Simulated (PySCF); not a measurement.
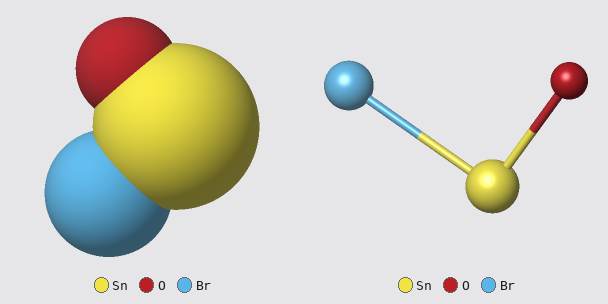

The same structure drawn twice, from different directions.

Charge 0, doublet. The geometry was computed by an optimisation with PBE0/def2-TZVP with core potentials.

Question: Give the formula.

Answer: SnBrO, 3 atoms: 1 tin, 1 bromine and 1 oxygen.

Question: What is its SMILES?

Answer: [O][Sn][Br]

Question: How many bonds of each kind are drawn?

Answer: 1 O–Sn, 1 Br–Sn.

The parts below concern this one geometry. Atoms keep their numbers from picture to picture.

**Shape**

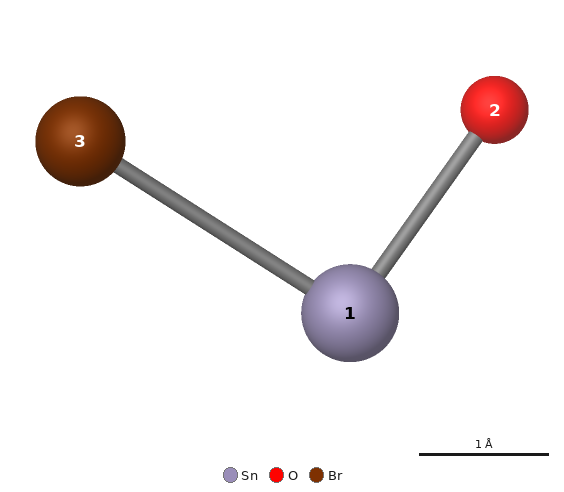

Numbered structure.

Give the bond lengths.

```csv
bond,length (Å)
Sn1–O2,1.977
Sn1–Br3,2.516
```

**Dipole moment**

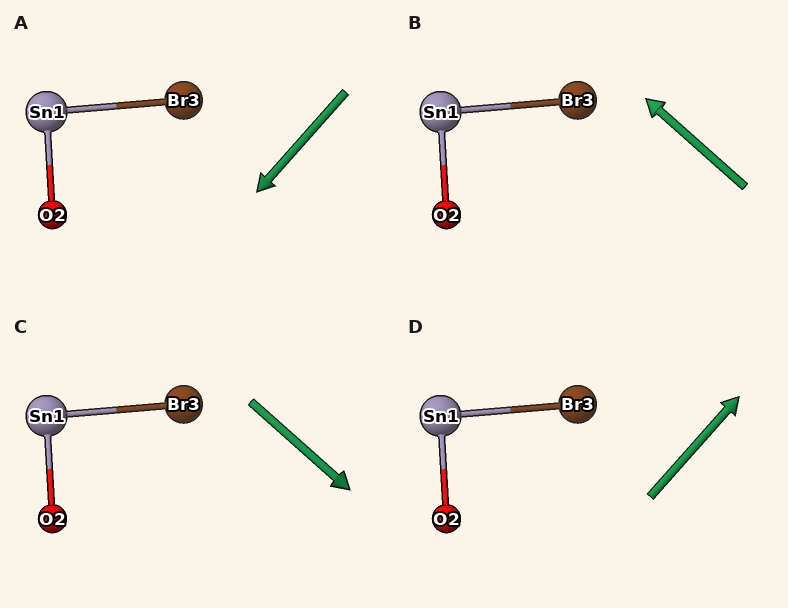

The same molecule four times, each with an arrow. Level of theory: UKS-based PBE0, Sn def2-TZVP with ECP28, O def2-TZVP, Br def2-TZVP; scalar-relativistic core potentials; density fitting (PySCF 2.14.0).

Question: Which arrow points along the dipole moment, from the negative to the positive end?

Answer: B. The dipole moment is 3.15 D; it points from the side of Br3 to the side of Sn1 (the outermost atoms at the two ends).

**Spin distribution**

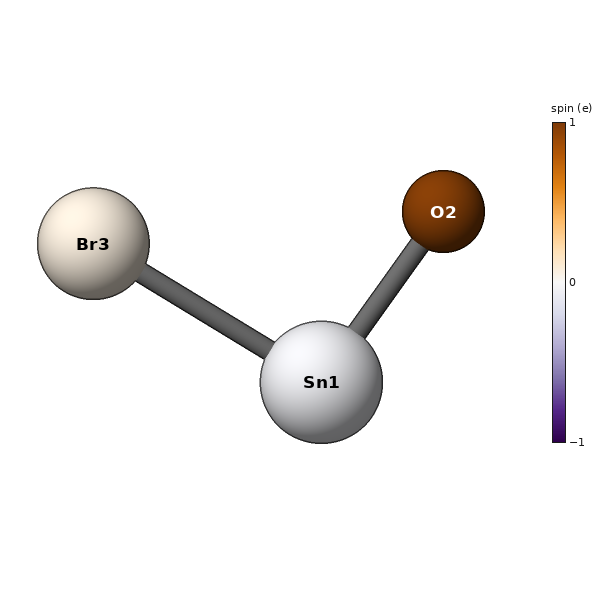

Atoms are coloured by their Mulliken spin populations. Method: UKS-based PBE0, Sn def2-TZVP with ECP28, O def2-TZVP, Br def2-TZVP; scalar-relativistic core potentials; density fitting (PySCF 2.14.0).

List the Mulliken spin populations.

```csv
atom,value (e)
Sn1,−0.04
O2,0.97
Br3,0.07
```

**Thermal motion**

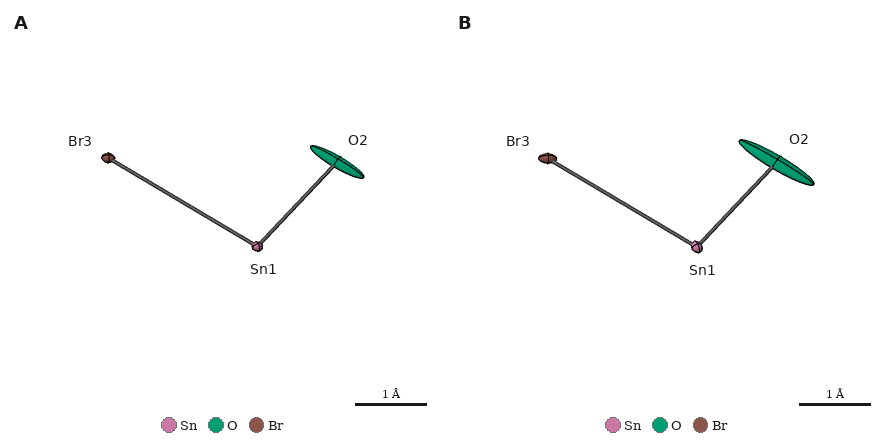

Displacement ellipsoids at the 50 % level, scaled by 1.5, from the internal vibrations of the free molecule (harmonic, no overall translation or rotation; no half-axis is drawn under 0.075 Å). Vibrations computed with UKS-based PBE0, Sn def2-TZVP with ECP28, O def2-TZVP, Br def2-TZVP; scalar-relativistic core potentials; density fitting (PySCF 2.14.0). One panel is for 298 K, the other for 600 K.

Question: Which panel is for 600 K?

Answer: B.

Question: How much does the mean-square displacement of O2 grow, and why?

Answer: U_eq goes from 0.0128 to 0.0251 Å², a factor of 2.0. Modes below kT (417 cm⁻¹ at 600 K) grow about in proportion to T, and the lowest lies at 97 cm⁻¹; the mean-square amplitude of a mode is its zero-point value times coth(ħω/2kT), which comes close to 1 only above about 3kT.

Mulliken values depend strongly on the basis set.

Timing: the PySCF run behind this (3 atoms in its input) needed 76 s on 4 threads of Arm Neoverse V1. The host was shared with other jobs.
